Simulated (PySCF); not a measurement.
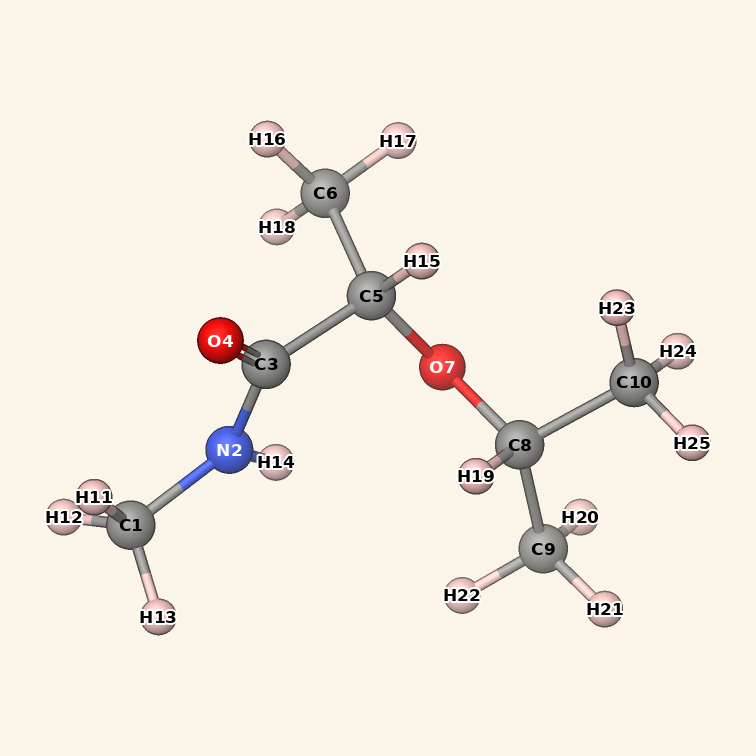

Depth is shown by fading: the farther an atom, the more it takes the colour of the background. Computed geometry: GFN2-xTB optimisation. No frequency run is at hand to confirm it as a minimum.

Q: Which atoms or bonds are stereogenic?

A: Centres: C5.

Q: Assign CIP descriptors.

A: C5: S (priorities O7 > C3 > C6 > H15).

Timing: the PBE0/pcSseg-1 NMR shielding run behind this (25 atoms in its input) took 46 s on one thread (processor not recorded).
